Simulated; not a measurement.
# Rutile SnO2: a series in atoms in the cell

Do the results settle as the cell grows, and how fast does the cost rise?

Computed with an electronic-structure code: Kohn-Sham DFT, PBE, PAW (set soft_2). Every run is a single point, with the atoms held where the recipe put them (cutoff of the plane-wave runs 420 eV, fixed occupations).

First member: rutile SnO2 (cell 4.737, 4.737, 3.186, 90, 90, 90), 2 x 2 x 2 conventional cells; ideal positions.

Last member: rutile SnO2 (cell 4.737, 4.737, 3.186, 90, 90, 90), 3 x 3 x 4 conventional cells; ideal positions.

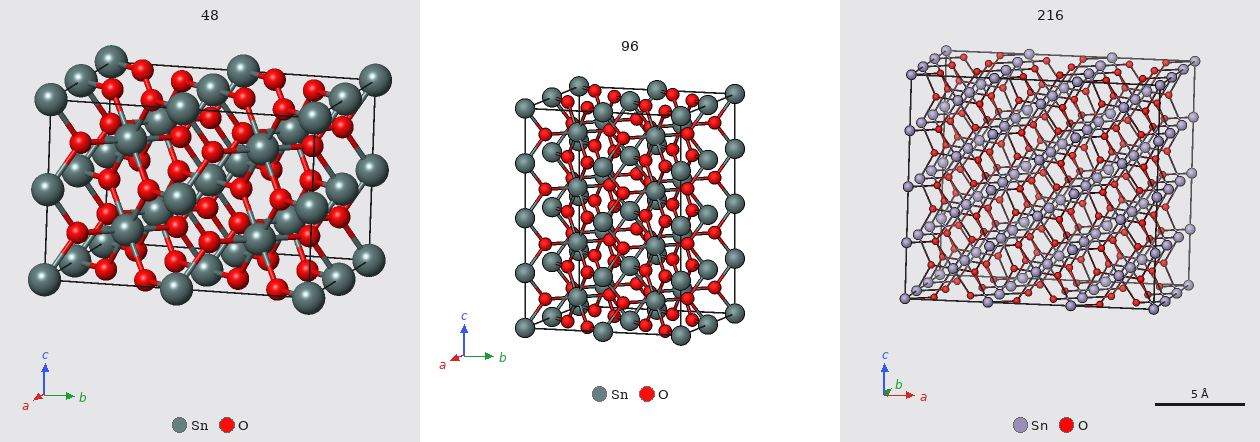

Three members of the series, labelled by atoms in the cell. Some periodic images of atoms are drawn too.

The members:

```csv
atoms in the cell,reduced formula,atoms,valence electrons,k-mesh,basis,density (g/cm³)
48,SnO2,48,416,1×1×2,plane waves,7.00
72,SnO2,72,624,1×1×1,plane waves,7.00
96,SnO2,96,832,1×1×1,plane waves,7.00
216,SnO2,216,1872,1×1×1,plane waves,7.00
```

The input of the first member, without its atom lines; other members have their own cell and atoms, and may differ in mesh, basis and outputs:

```yaml
crystal:
  lattice:
    - [9.474, 0.0, 0.0]
    - [0.0, 9.474, 0.0]
    - [0.0, 0.0, 6.372]
  atoms:
    [... 48 lines ...]
kpoints:
  mp_grid: { grid: [1, 1, 2] }
hamiltonian:
  xc: pbe
scf:
  occupations: { method: fixed }
output:
  forces: true
  stress: true
  populations: true
  dos:
    method: { smearing: { sigma: 0.08 } }
    de: 0.1
    projected: { site_lists: { O: [O], Sn: [Sn] } }
  eigenvalues: true
  write_density: true
  write_potential: true
  volumetric_format: npy
```

Results; charges are mean Löwdin charges in e:

```csv
atoms in the cell,energy less the largest cell's (meV/atom),pressure (GPa),r.m.s. force (eV/Å),gap (eV),q(Sn),q(O)
48,3.6,11.0,0.112,1.28,+1.76,-0.81
72,13.1,10.9,0.118,1.27,+1.76,-0.81
96,3.6,11.0,0.112,1.28,+1.76,-0.81
216,0.0,11.1,0.124,1.28,+1.75,-0.81
```

The gap is that between the highest filled and lowest empty Kohn-Sham level on the run's k-points, and semilocal functionals tend to put gaps under measured ones. The projection misses up to 0.044 e an atom, so the charges add up to more than the cell's charge.

Bonds in each cell, which the recipe sets and DFT didn't move; cutoffs follow each cell's own g(r) within set bounds (mean length in Å, and neighbours of the second kind about the first):

```csv
atoms in the cell,O-Sn length,O-Sn count
48,2.053,3.00
72,2.053,3.00
96,2.053,3.00
216,2.053,3.00
```

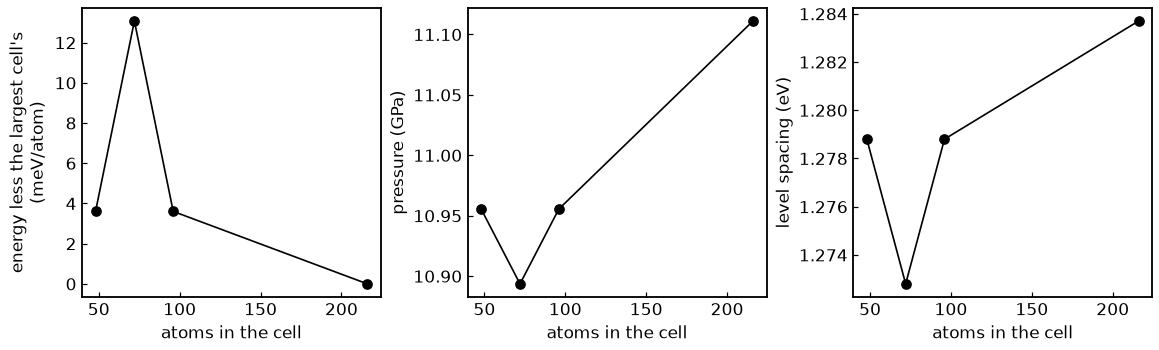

Results against atoms in the cell.

Cost on 8 threads of Arm Neoverse V1, shared host:

```csv
atoms in the cell,atoms,basis,k-mesh,SCF cycles,time,host memory (GiB),Δ force from the first basis (meV/Å)
48,48,plane waves,1×1×2,7,6.9 s,1.6,-
48,48,support functions,1×1×2,11,39 s,2.1,0.54
72,72,plane waves,1×1×1,6,7.8 s,1.2,-
72,72,support functions,1×1×1,11,49 s,3.1,1.0
96,96,plane waves,1×1×1,7,15 s,1.8,-
96,96,support functions,1×1×1,11,65 s,4.0,0.59
216,216,plane waves,1×1×1,7,1.9 min,6.2,-
```

The force difference holds the basis error of the plane-wave run too, whose cutoff is lower than the one behind the functions' grid. Times include the outputs that each run asked for, on hosts shared with other jobs.

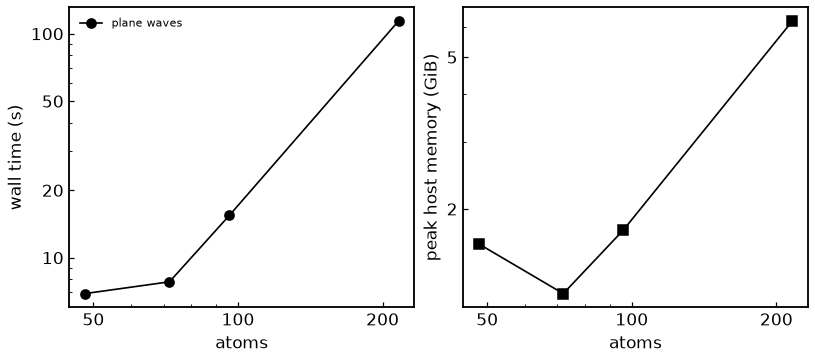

Wall time and memory against the number of atoms.

The energy per atom of the smallest cell lies 3.6 meV above that of the largest; what changes from cell to cell is the k-sampling (alike in some members). The two largest cells differ by 3.6 meV/atom. The gap lies between 1.27 and 1.28 eV, with no steady trend; some meshes are coarse and needn't hold the band edges. The pressure stays at 11 GPa. Support functions take 4.2 to 6.2 times the wall time of plane waves (the times hold unlike extra outputs; shared hosts, so rough). Along some axis the sampled length (cell times mesh) is the same in the first and the last member, so the sampling there doesn't improve.

[Logs are printed without paths, hosts, clocks, repeated set-up lines and the standing remarks that a program may print on its own settings, such as how far it seeks lower states.]

[Hosts, paths, dates, database ids (printed as entryN), source tags and the programs' standing remarks are cut or masked in the printed files.]
